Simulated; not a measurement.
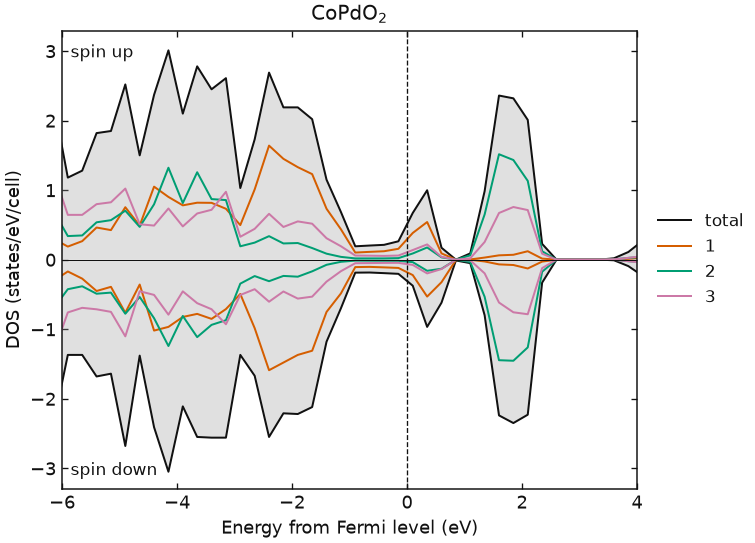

Density of states. Energies are counted from the Fermi level. The partial curves are projected on Löwdin-orthogonalised atomic shells. Spin-down states are drawn negative.

Structure: CoPdO$_{2}$, space group P1, 4 atoms in the cell, a distorted cell.

DFT with r2SCAN, PAW plane waves, Ueff = 4.17 eV on Co d; Ueff = 1.05 eV on Pd d, spin-polarised, 7×7×3 k mesh, 500 eV cutoff, Fermi-Dirac smearing of 0.1 eV.

**The numbered curves are projections. Which is which? The candidates: Co, O, Pd.**

1 is Pd; 2 is Co; 3 is O.

**Metal or insulator, and how many states lie at the Fermi level?**

It is a metal. The density of states at the Fermi level isn't well fixed here: it changes fast, and within 0.3 eV it runs from 0.43 to 1.8 per eV and cell.

Cost: the run behind this (4 atoms in its input) took 3.5 min of wall time on one thread (processor not recorded). The program was a development build.
